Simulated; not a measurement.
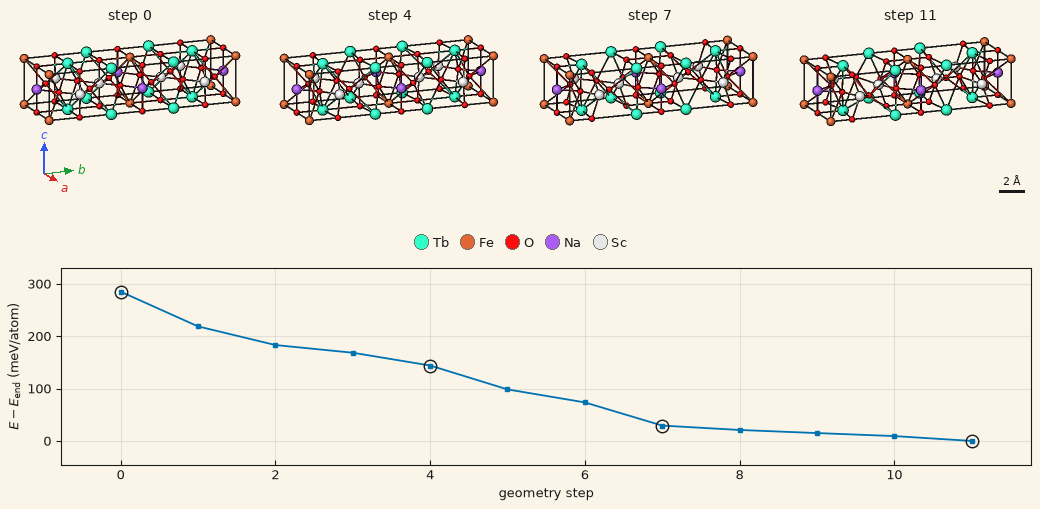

Frames of a relaxation of solid NaTb2Sc2FeO9 (built on the Ba2ScTi2BiO9-type type) (coarse preliminary run), marked on the history of the run. Style: ball-and-stick. Shown: the conventional cell (2 times the calculation's cell), slightly off an axis. Lengths and directions refer to the drawn axes.

Level of theory: DFT PBE+U, scalar-relativistic, plane waves, PAW.

Input
```yaml
crystal:
  lattice:
    - [2.7790777411, -8.2083092029, 0.0]
    - [2.7790777411, 8.2083092029, 0.0]
    - [0.0, 0.0, 3.8903907514]
  atoms:
    - { symbol: Tb, position: [0.666585, 0.333415, 0.0], spin: 6.56 }
    - { symbol: Tb, position: [0.333415, 0.666585, 0.0], spin: 6.56 }
    - { symbol: Fe, position: [0.0, 0.0, 0.0], spin: 4.16 }
    - { symbol: O, position: [0.163563, 0.836437, 0.0] }
    - { symbol: O, position: [0.836437, 0.163563, 0.0] }
    - { symbol: O, position: [0.5, 0.5, 0.0] }
    - { symbol: O, position: [0.311468, 0.145898, 0.5] }
    - { symbol: O, position: [0.0, 0.5, 0.5] }
    - { symbol: O, position: [0.688532, 0.854102, 0.5] }
    - { symbol: O, position: [0.5, 0.0, 0.5] }
    - { symbol: O, position: [0.145898, 0.311468, 0.5] }
    - { symbol: O, position: [0.854102, 0.688532, 0.5] }
    - { symbol: Na, position: [0.5, 0.5, 0.5] }
    - { symbol: Sc, position: [0.165911, 0.834089, 0.5] }
    - { symbol: Sc, position: [0.834089, 0.165911, 0.5] }
basis:
  ecutwfc: 420
  ecutrho_ratio: 4
kpoints:
  mp_grid: { grid: [4, 4, 6] }
hamiltonian:
  xc: pbe
  hubbard:
    sites:
      - { species: Tb, l: f, u_eff: 6.0 }
      - { species: Fe, l: d, u_eff: 4.0 }
scf:
  occupations: { method: gaussian, width: 0.05 }
  lower_state_search: "off"
output:
  forces: true
  stress: true
  eigenvalues: true
  populations: true
magnetization:
  spin_polarized: true
relax:
  f_tol: 0.04
  max_steps: 40
  cell: { stress_tol: 0.4, fix: [volume] }
checkpoint:
  read: start.run
  write: ck
  compress: false
  write_wavefunctions: false
  write_every: 100000
```

Command:
```bash
dft run input.yaml --threads 8 --pin off --max-ram 14336MiB --backend cpu --events-out ev --progress --plain --runs-dir out
```

Question: Describe the path.

Answer: The run was cut off at its time limit before the relaxation converged, so the last structure is only a point on the way. The largest moves relative to the cell, 0.72 Å, are those of O4 and O5. O5 goes along −b. Largest moves by element: O 0.72 Å, Tb 0.40 Å, Sc 0.07 Å. Fe and Na stay in place. The drawn cell changes at constant volume: a 5.558 → 5.925 Å (+6.6 %), b 16.417 → 15.864 Å (−3.4 %), c 3.890 → 3.777 Å (−2.9 %). Among the contacts that change: Tb1–O5 2.788 → 3.808 Å, Fe3–O4 2.685 → 1.878 Å, Tb1–O12 2.820 → 2.291 Å, Tb1–O12 (another image) 2.820 → 2.328 Å. Bonds break: Tb1–O5 (2.79 → 3.81 Å), Tb2–O4 (2.79 → 3.81 Å). Among the angles between lasting bonds that change: O9–Sc15–O11 85.9° → 127.2°, Sc15–O5–Sc15 177.7° → 140.0°, O5–Sc15–O5 177.7° → 140.0°. The space group (tolerance 0.01 Å) goes from Cmmm (No. 65) to C222 (No. 21). Over 11 geometry steps the energy falls by 285 meV per atom. The largest force component goes from 2.5 to 0.49 eV/Å. Pressure: 15.44 GPa at the start and 19.66 GPa at the end. From step 0 to 4: Tb atoms move most (0.41 Å), energy −141 meV per atom. From step 4 to 7: O atoms move most (0.56 Å), energy −115 meV per atom. From step 7 to 11: O atoms move most (0.40 Å), energy −29.3 meV per atom.

```
step  E − E(0), meV/atom  largest force component, eV/Å  pressure, GPa
   0                0.00                         2.4628          15.44
   1              -66.34                         1.2632          13.85
   2             -101.97                         0.7211          16.15
   3             -116.65                         1.1747          17.45
   4             -141.07                         1.4829          17.33
   5             -186.68                         1.5348          17.05
   6             -211.53                         1.9295          22.18
   7             -255.79                         0.7090          20.18
   8             -264.17                         0.5325          19.26
   9             -270.09                         0.2539          19.23
  10             -275.84                         0.3344          19.48
  11             -285.13                         0.4915          19.66
```

Cost: the PBE+U fixed-volume relaxation behind this (15 atoms in its input) was stopped at its time limit after 32 min of wall time on 8 threads of Arm Neoverse N1, with a peak memory of 1.9 GiB. The host was shared with other jobs. The program was a development build.
